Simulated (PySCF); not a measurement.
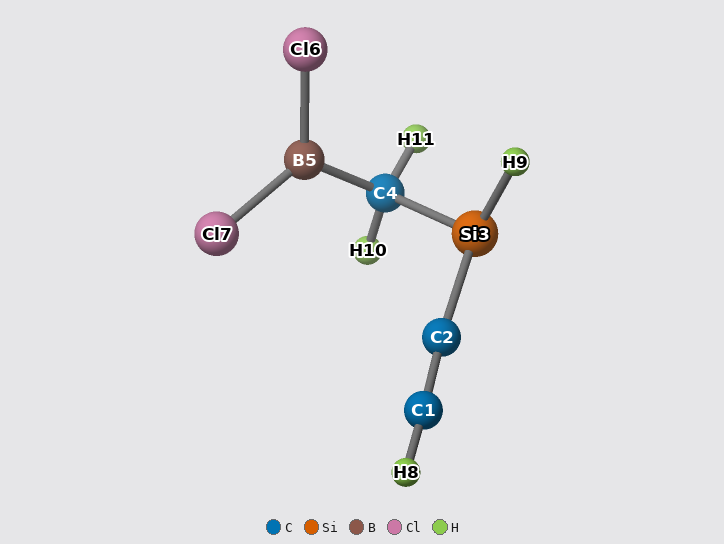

State: neutral, doublet. Computed geometry: GFN2-xTB optimisation. No frequency run is at hand to confirm it as a minimum. Method: UKS B3LYP, pcH-1 on B C Cl H Si, non-relativistic (PySCF 2.14.0). Fermi-contact and spin-dipolar terms alone, no spin-orbit part.

Which nucleus has the largest dipolar (anisotropic) hyperfine coupling?

Answer. 29Si at Si3: principal values −160.5, 80.1, 80.5 MHz.

List the isotropic and dipolar parts for the nuclei with the largest dipolar parts, one of each equivalent set.

```csv
atom,isotope,a_iso (MHz),dipolar part (MHz)
Si3,29Si,−437.1,"−160.5, 80.1, 80.5"
C1,13C,16.7,"−15.8, −12.7, 28.5"
C2,13C,2.0,"−9.7, −0.3, 10.1"
H9,1H,29.7,"−9.4, 1.7, 7.6"
H8,1H,−14.7,"−7.5, −0.9, 8.4"
Cl6,35Cl,1.3,"−3.9, −3.5, 7.4"
B5,11B,35.1,"−3.7, −3.4, 7.1"
C4,13C,2.5,"−3.6, −3.0, 6.6"
```

The geometry is semi-empirical. Around B, Si such bond lengths and angles can be off by a tenth of an ångström or more and by several degrees, and values that hang on the shape move with them.

The PySCF run behind this (11 atoms in its input) took 70 s (wall time) on one thread of Arm Neoverse V2, with a peak memory of 0.93 GiB. The host was shared with other jobs, which can slow a run.
